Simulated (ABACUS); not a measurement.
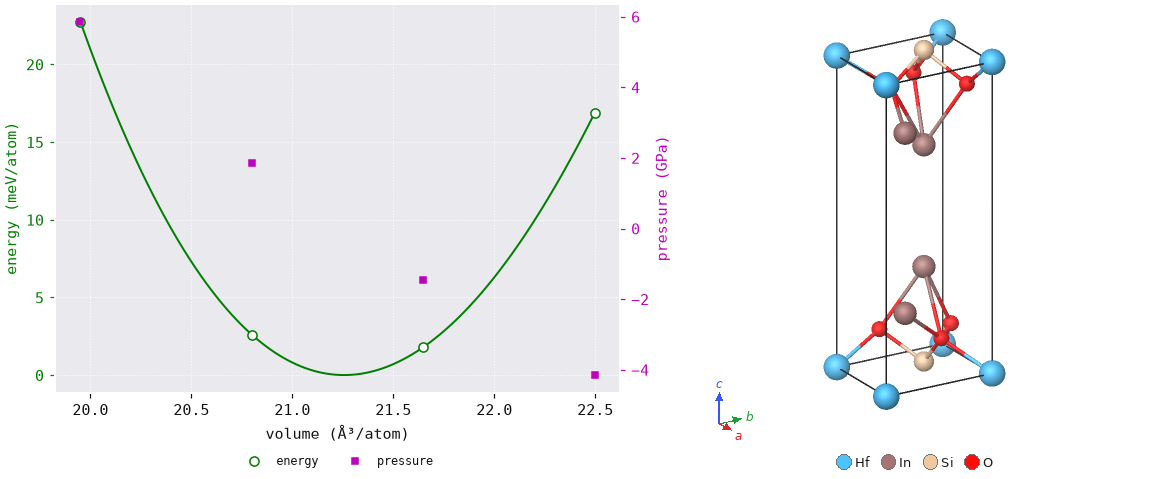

Plotted: energy and pressure against volume for HfIn₄SiO₆, space group P312 (No. 149) (cell built by us, not taken from a database). The conventional cell is drawn beside the plot.

Cell as given: a = 5.277 Å, b = 5.277 Å, c = 10.559 Å, α = 90.00°, β = 90.00°, γ = 120.00°; 12 atoms.

How it was computed, with ABACUS 3.10.1: DFT in plane waves or numerical atomic orbitals with pseudopotentials, no spin polarisation; energies at scaled volumes of the given cell, shape and fractions fixed, counted from the fit's minimum, third-order Birch-Murnaghan fit. Level: PBE.

```tsv
setting	value
k mesh	4×4×2
occupations	Fermi–Dirac
smearing width	0.05 eV
potentials	SPMS ONCV 1.0 PBE
wave cutoff	1361 eV
density cutoff	5442 eV
program settings	basis TZDP
```

Q: Give the fitted equation-of-state parameters.

A: A third-order Birch–Murnaghan fit gives V0 = 21.26 Å³/atom, B0 = 81.9 GPa and B′ = 3.9.

Q: What does the pressure do across the range?

A: It falls from 5.86 GPa at volume 19.95 Å³/atom to −4.15 GPa at 22.50 Å³/atom, and changes sign near 21.28 Å³/atom.

Keep in mind: home made orbitals; shape and atomic fractions are frozen while scaling, which makes layered, chain and framework solids too stiff.

The computed values:

```csv
volume (Å³/atom),energy (meV/atom),pressure (GPa)
19.95,22.74,5.86
20.80,2.60,1.86
21.65,1.80,-1.45
22.50,16.89,-4.15
```

Run times: 5 timed runs behind this (PBE equation of state; inputs of 12 atoms) took 82 s to 6.2 min of wall time each (median 94 s), on 4 MPI ranks of Intel Xeon Platinum 8488C (Sapphire Rapids). Launch command: `OMP_NUM_THREADS=1 mpirun -np 4 abacus > log`. The hosts were shared with other jobs.
